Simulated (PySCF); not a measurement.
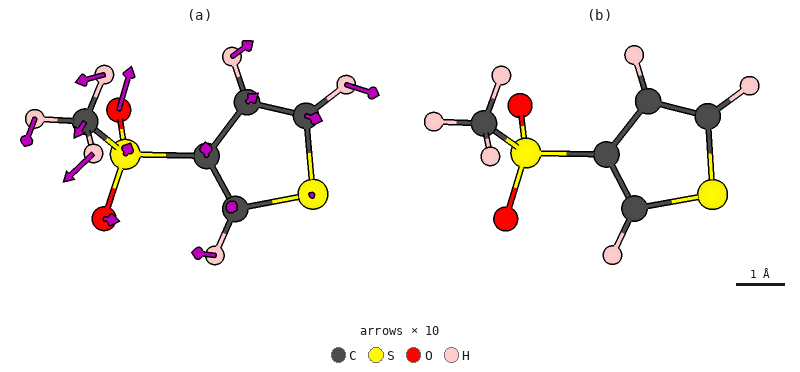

The structure of C₅H₆O₂S₂ before (left) and after (right) a relaxation, at one scale. The purple arrows give the displacements, magnified 10 times.

Style: ball-and-stick. Shown face on.

The start comes from GFN2-xTB.

All numbers below come from PySCF, PBE0-D3(BJ)/def2-SVP geometry optimisation, gas phase. 

> What changed between the two?

The largest move after the best rigid fit is that of an O atom, 0.11 Å. Largest moves by element: O 0.11 Å, H 0.11 Å, C 0.05 Å, S 0.04 Å. Some distances before and after: C–S 1.817 → 1.785 Å, O–S 1.436 → 1.460 Å, C–H 1.071 → 1.089 Å, C–C 1.357 → 1.371 Å. Bond angles that change, for instance: O–S–O 118.6° → 121.6°, S–C–H 107.8° → 105.2°. The energy falls by 2.70 kcal/mol in 7 geometry steps. Largest force component: 1.6 eV/Å at the start, 0.016 eV/Å at the end. The run took roughly 2.7 core-minutes on a shared host.
